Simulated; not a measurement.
```xyz
12

C     0.5310    0.4729   -1.7547
C    -0.4826   -0.3766   -1.8020
H     1.5189    0.1618   -1.4314
H     0.4173    1.5131   -2.0404
H    -1.4700   -0.0678   -2.1278
H    -0.3671   -1.4165   -1.5159
F     1.5647    0.6519    2.0823
C     0.6182   -0.1832    1.7283
F     1.0798   -1.3079    1.2371
C    -0.6679    0.0851    1.8390
F    -1.1319    1.2134    2.3176
F    -1.6104   -0.7462    1.4680
```

Geometry: PBE0-D4/def2-TZVP.

Level of theory: RKS PBE0-D4/def2-TZVPPD.

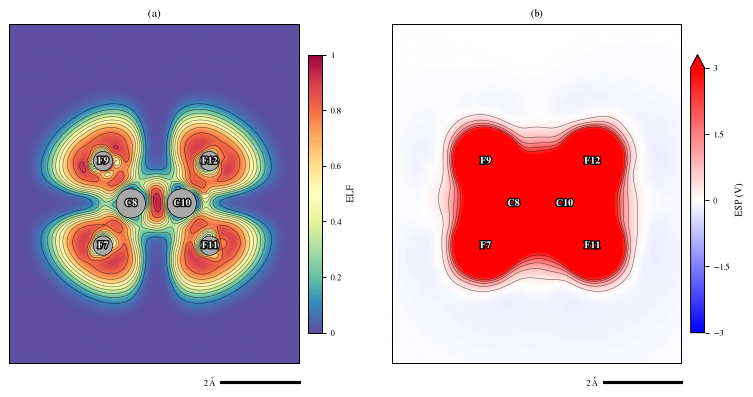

C2H4···C2F4 (SMILES C=C.FC(F)=C(F)F). (a) electron localisation function; (b) electrostatic potential on the plane of atoms F7, C8 and C10. Grey discs cover the atomic cores in the ELF map.

Question: Describe what can be read from this map.

Answer: Atoms in the plane: F and C.
C–F (1.31 Å): the ELF peaks at about 0.85 between the atoms; a polar covalent bond.
C–C (1.32 Å): the ELF peaks at about 0.95 between the atoms: a short, multiple covalent bond.
The ELF also peaks beside F7, F11, F9 and F12, away from the bonds: lone-pair regions.
The potential has no marked negative region in this plane.

The PBE0-D4/def2-TZVPPD run behind this (12 atoms in its input) took 4.6 s on one NVIDIA H100 GPU, with 2 threads of AMD EPYC 7R13. Command: `dft run in.yaml --threads 2 --pin off --events-out ev --progress --plain --max-ram 32768MiB --backend cuda --devices 0, --max-vram 18GiB`. The host and GPU were shared, and the program was a development build.
